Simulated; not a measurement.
## Electronic structure of C$_{6}$H$_{4}$OZr in real space

| atom | x (Å) | y (Å) | z (Å) |
| --- | --- | --- | --- |
| C | 0.0400 | 1.2963 | 3.0126 |
| C | 0.1753 | 0.9133 | 1.8664 |
| Zr | 0.3583 | 0.1854 | -0.1852 |
| O | 1.8788 | 0.9705 | -0.9739 |
| C | -1.4054 | 0.7487 | -1.3444 |
| C | -2.4103 | 1.0393 | -1.9644 |
| C | 0.6028 | -1.9853 | -0.1951 |
| C | 0.7014 | -3.1973 | -0.1834 |
| H | -0.0812 | 1.6308 | 4.0188 |
| H | 2.6489 | 1.3670 | -1.3728 |
| H | -3.2940 | 1.2927 | -2.5067 |
| H | 0.7853 | -4.2613 | -0.1719 |

Geometry: PBE0-D4/def2-TZVP; core potentials replace the inner electrons of Zr.

Theory: RKS PBE0-D4/def2-TZVPP.

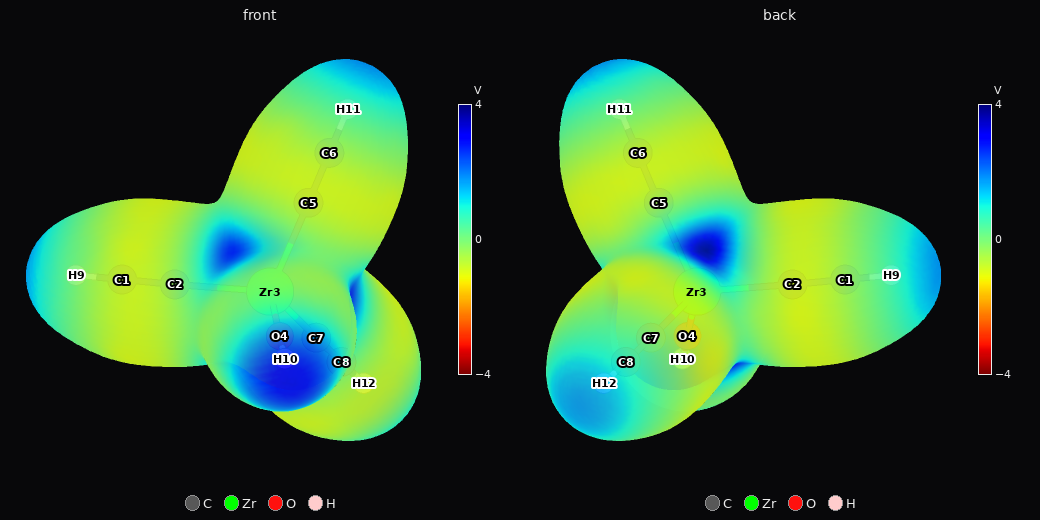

Figure 1. The molecular electrostatic potential painted on the density surface at 0.002 e/bohr³, seen from the front and from behind; the colour scale runs from red (negative) to blue (positive).

Where is the surface potential most negative and most positive?

The most negative region (about −1.0 V) lies over the C atoms, the most positive (about +3.1 V) over Zr3 and H10.

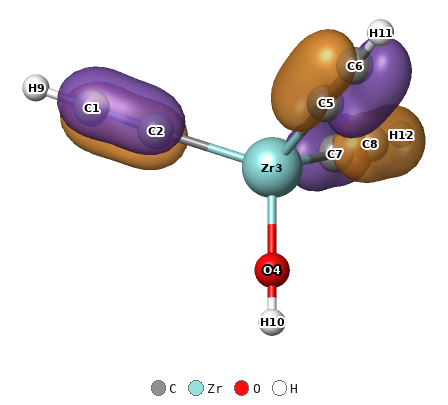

Figure 2. One frontier orbital at ±0.15 Å⁻³ᐟ² (orange and purple are the two phases), seen from one side.

Which orbital is it: HOMO or LUMO?

The HOMO, at −7.97 eV. It lies mainly on C1 (about 15 %), C6 (about 15 %), C8 (about 15 %), C2 (about 15 %), C5 (about 15 %) and C7 (about 15 %).

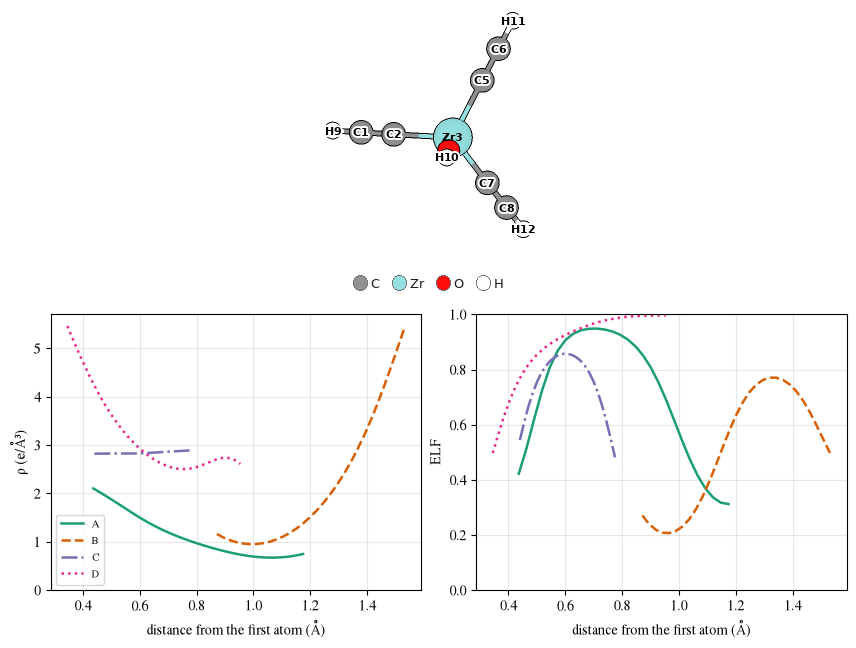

Figure 3. Electron density and ELF along straight lines between neighbouring atoms. The curves leave out the atomic cores. The structure is drawn too.

Which curve belongs to which contact (C–C, C–Zr, O–H and Zr–O)? The first atom named is at distance zero.

Curve A: C–Zr (2.18 Å): ρ at the midpoint is about 0.68 e/Å³; the ELF peaks at about 0.95 in the valence shell of C, 0.7 Å from its nucleus, and is about 0.35 at the midpoint. Curve B: Zr–O (1.88 Å): ρ is about 0.99 e/Å³ halfway; the ELF peaks at about 0.75 in the valence shell of O, 0.6 Å from its nucleus, and drops to about 0.20 between the two atoms. Curve C: C–C (1.22 Å): the density is about 2.8 e/Å³ at the midpoint; the ELF peaks at about 0.85 between the atoms; a multiple bond. Curve D: O–H (0.95 Å): the density is about 3.8 e/Å³ at the midpoint; the ELF climbs to about 1 towards the hydrogen, as it does in any bond to H; a covalent bond by its length.

Timing: the PBE0-D4/def2-TZVPP single point behind this (12 atoms in its input) took 11 s of wall time on one NVIDIA H100 GPU, with 2 threads of AMD EPYC 7R13. Launch command: `dft run in.yaml --threads 2 --pin off --events-out ev --progress --plain --max-ram 32768MiB --backend cuda --devices 0, --max-vram 18GiB`. The host and GPU were shared, so the time is rough. The program was a development build.
